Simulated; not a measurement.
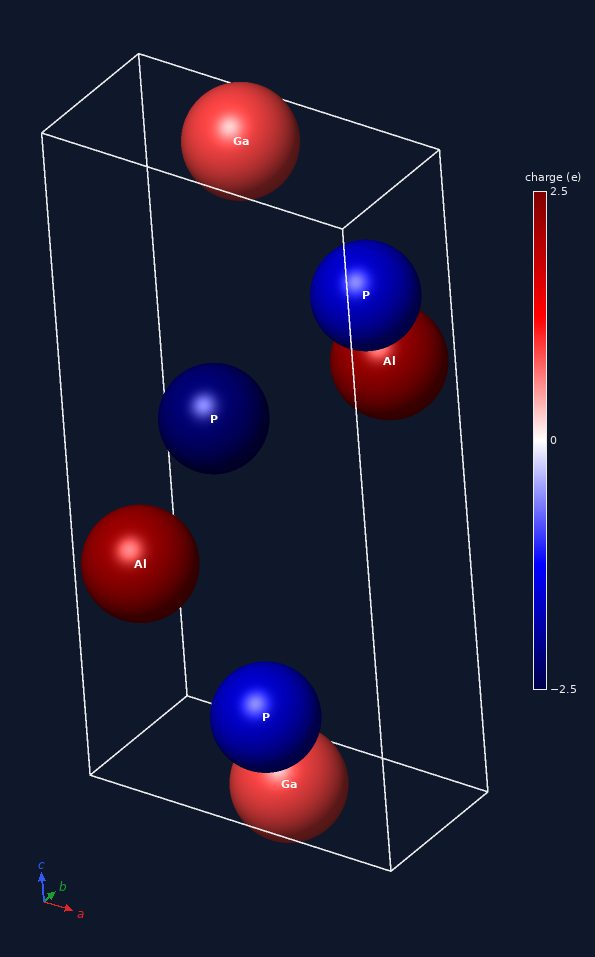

Drawn in the spheres-only manner and seen slightly off an axis. Atoms at the boundary of the cell (the run's own, in a reduced setting) (the box) are drawn once for each face, edge or corner they touch. The atoms of this Al$_{2}$GaP$_{3}$ cell are coloured by their Bader charge.

Theory: DFT r2SCAN, scalar-relativistic, plane waves, PAW. Numerical settings: an energy cutoff of 500 eV, k-points about 0.23 Å⁻¹ apart, Gaussian smearing of 0.02 eV, no spin polarisation.

Which atoms are positive and which negative?

Answer. Most positive: Al; most negative: P. Charges: about Al +2.2 e; Ga +0.9 e; P -2.2 to -1.5 e.

Provenance: a structure type filled with these elements by a generator (whether the compound takes this form wasn't checked). Earlier steps of the study, as a rule a relaxation of our own, may have changed the cell and positions, so they can lie some per cent off the listed ones. A calculation with the program used it as input.

Time and hardware: the r2SCAN single point behind this (6 atoms in its input) took 11 min of wall time on one thread of Intel Xeon at 2.5 GHz (Skylake/Cascade Lake), with a peak memory of 1.3 GiB. The host was shared, and the program was a development build.
